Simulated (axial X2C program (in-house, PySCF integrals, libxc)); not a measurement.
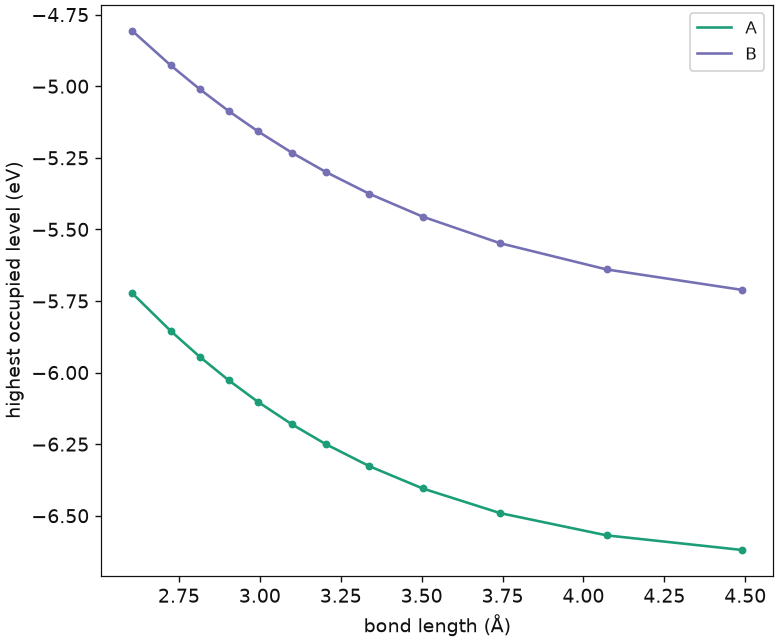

Highest occupied level of At₂ without and with spin-orbit coupling, each for the lowest determinant of its search. Two-component run: Diatomic molecule, all-electron two-component X2C with atomic mean field, collinear spin, one determinant with the occupation by ω held, closed shells restricted. Computed with an in-house axial X2C program; basis dyall-cv3z; with the Gaunt term; method PW91; Ω = 0. The other run uses one-electron spin-free X2C with complex orbitals, without the two-electron relativistic terms, so the difference isn't spin-orbit coupling alone; closed shells. Straight lines join the computed points.

The curves are spin-free and two-component. Which is which?

Answer. A: spin-free (−6.33 eV at 3.34 Å); B: two-component (−5.38 eV at 3.34 Å).

Caveats, for all or some of the runs: functional without a current term on a determinant with orbital currents, of the molecule or an atom.

Cost: of two timed runs behind this (inputs of 2 atoms), the shorter needed 2.7 s of wall time and the longer 3.1 s, on 2 threads of AMD EPYC 9R45 (Zen 5). The hosts were shared, so the times are rough.
